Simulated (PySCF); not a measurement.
# Excited-state calculation, with input and output: C8H8O

- system: C8H8O
- method: TDDFT PBE0/def2-SVPD, vertical, gas phase, core orbitals frozen in the response (PySCF 2.14.0)

The geometry comes from this level: GFN2-xTB.

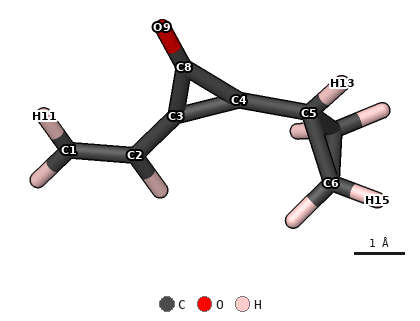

*The input geometry (stick view, seen at a tilt; atoms are numbered from 1 in the order of the input).*

Bond lengths as drawn: C–C 1.33 to 1.52 Å, C–H 1.08 Å and C–O 1.20 Å.

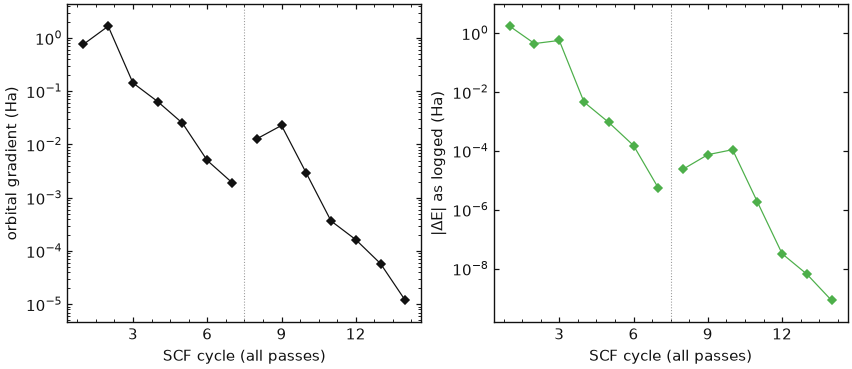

*Convergence of the self-consistent field: orbital gradient and size of the energy change against the SCF cycle. The dotted line marks the change from a coarse to the final integration grid.*

The first 7 cycles use a coarse grid, the final grid takes over at cycle 8, and the field converges after 14 cycles in all.

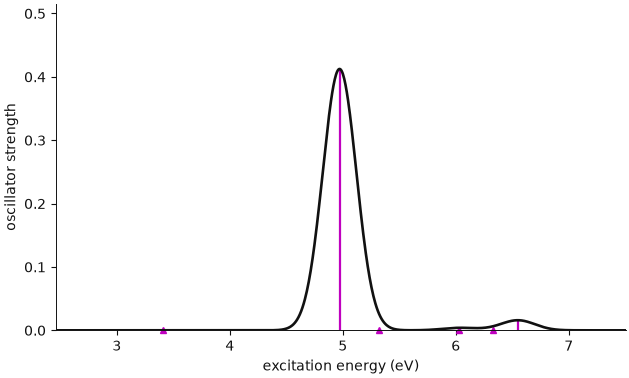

*Computed excitations as sticks (degenerate states added up, dark ones marked on the axis), with a Gaussian envelope of 0.35 eV full width at half maximum, scaled to the tallest.*

Of the 6 states the lowest lies at 3.41 eV (f = 0.000); the strongest line is at 4.97 eV, or 249 nm (f = 0.412).

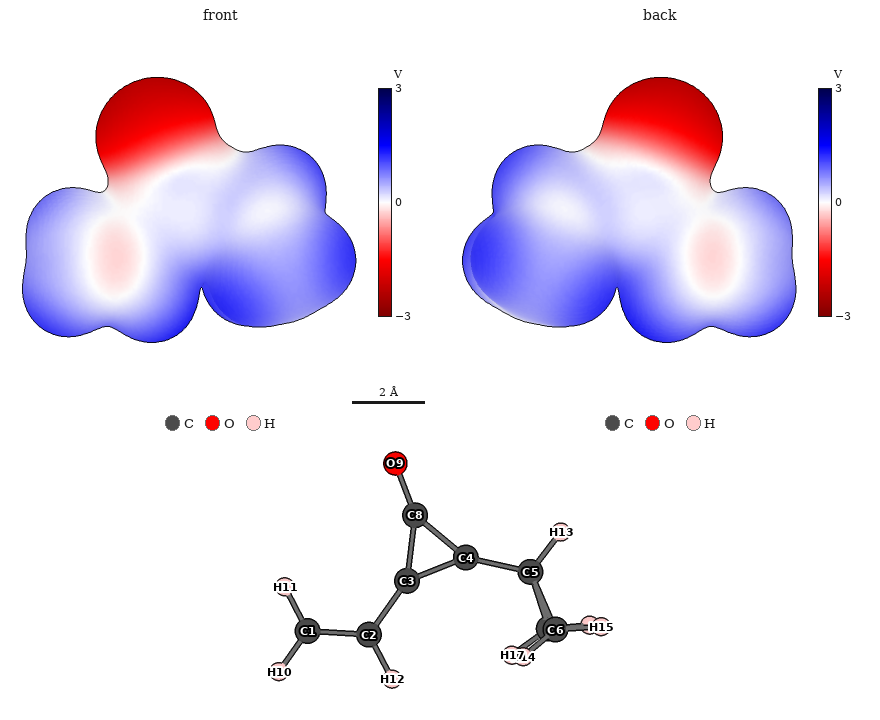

*The molecular electrostatic potential painted on the density surface at 0.002 e/bohr³, seen face on and from behind; the colour scale runs from red (negative) to blue (positive). The bare structure is drawn below in the same view.*

A positive charge is drawn to the negative regions and a negative charge to the positive ones.

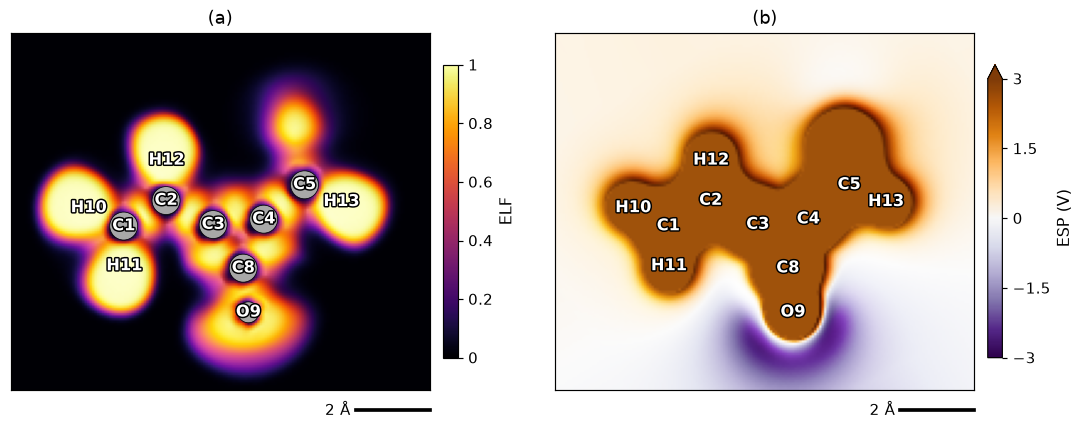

*(a) ELF; (b) electrostatic potential on the plane of atoms H10, C1 and H11. Grey discs, where drawn, cover atomic cores.*

The section cuts through C, O and H sites. C–O (1.20 Å): the ELF peaks at about 0.85 between the atoms (a multiple bond by its length, whose ELF region spreads away from the axis). C–C (1.33 Å): the ELF peaks at about 0.95 between the atoms; a multiple bond by its length, whose ELF region spreads away from the axis. C–H (1.08 Å): the ELF climbs to about 1 towards the hydrogen, as it does in any bond to H; a covalent bond by its length. C–C (1.43 Å): the ELF peaks at about 0.95 between the atoms (a covalent bond).

The input that produced these results follows, with the program's output.

The input:
```
{"job": {"kind": "uv", "xc": "PBE0", "basis": "def2-SVPD", "nstates": 6, "ntriplets": 2}, "charge": 0, "multiplicity": 1}
C      3.115829    -0.589845    -0.744308
C      1.799367    -0.387265    -0.764775
C      1.066149    -0.065835     0.415382
C     -0.158170     0.205855     0.968586
C     -1.568434     0.354742     0.728543
C     -2.021372     0.938571    -0.595602
C     -2.220430    -0.509158    -0.333449
C      0.996671     0.204126     1.815348
O      1.500104     0.336086     2.894911
H      3.668053    -0.834481    -1.635244
H      3.672185    -0.515718     0.175041
H      1.236314    -0.462949    -1.688468
H     -2.157702     0.596025     1.604611
H     -1.252594     1.235086    -1.292626
H     -2.876890     1.595934    -0.577076
H     -3.216256    -0.872061    -0.131620
H     -1.589821    -1.217083    -0.849165
```

The first line tells a small driver script what to run in PySCF; the rest is the geometry in Å.

Launched with:
```bash
OMP_NUM_THREADS=1 python <driver script> task.json out
```

What the program printed:
```
coarse grid: 14736 points
cycle   1  E = -383.8678075229  dE =  1.709e+00  |g| = 7.581e-01  |ddm| = 7.964e+00
cycle   2  E = -383.4275042889  dE =  4.403e-01  |g| = 1.659e+00  |ddm| = 4.345e+00
cycle   3  E = -383.9888929832  dE = -5.614e-01  |g| = 1.430e-01  |ddm| = 2.914e+00
cycle   4  E = -383.9934257568  dE = -4.533e-03  |g| = 6.389e-02  |ddm| = 4.342e-01
cycle   5  E = -383.9943454580  dE = -9.197e-04  |g| = 2.515e-02  |ddm| = 1.787e-01
cycle   6  E = -383.9944966140  dE = -1.512e-04  |g| = 5.020e-03  |ddm| = 5.570e-02
cycle   7  E = -383.9945020855  dE = -5.471e-06  |g| = 1.934e-03  |ddm| = 1.238e-02
final grid: 143848 points
cycle   8  E = -384.0588104251  dE = -2.375e-05  |g| = 1.275e-02  |ddm| = 2.081e-01
cycle   9  E = -384.0587364837  dE =  7.394e-05  |g| = 2.277e-02  |ddm| = 5.408e-02
cycle  10  E = -384.0588458010  dE = -1.093e-04  |g| = 2.908e-03  |ddm| = 3.520e-02
cycle  11  E = -384.0588476486  dE = -1.848e-06  |g| = 3.673e-04  |ddm| = 5.419e-03
cycle  12  E = -384.0588476806  dE = -3.196e-08  |g| = 1.635e-04  |ddm| = 1.270e-03
cycle  13  E = -384.0588476870  dE = -6.451e-09  |g| = 5.802e-05  |ddm| = 4.360e-04
cycle  14  E = -384.0588476878  dE = -8.242e-10  |g| = 1.182e-05  |ddm| = 1.469e-04
converged SCF energy = -384.0588476878

Static polarisability (au): isotropic 98.571, principal 64.317 98.774 132.623

Singlet excitations
state   eV       nm        f      main configurations
  1   3.4113    363.5   0.00009   H->L 0.99
  2   4.9714    249.4   0.41243   H-1->L 0.96
  3   5.3239    232.9   0.00004   H->L+2 0.87
  4   6.0289    205.6   0.00386   H->L+1 0.89
  5   6.3290    195.9   0.00085   H-3->L 0.77, H-5->L 0.17
  6   6.5529    189.2   0.01566   H->L+3 0.60, H->L+4 0.31

Triplet excitations (Tamm-Dancoff, eV): 3.1437 3.1573
```

Results in brief:

```tsv
quantity	value
outcome	converged
total energy	−384.058848 hartree
HOMO	−6.52 eV
LUMO	−1.76 eV
dipole moment	5.35 D
mean polarisability	98.57 a.u.
lowest singlet excitation	3.41 eV
hardware	1 CPU thread, shared host
wall time	91 s
peak memory	1 GiB
```

Hardware: one thread of Arm Neoverse V1. The machine was shared with other jobs.
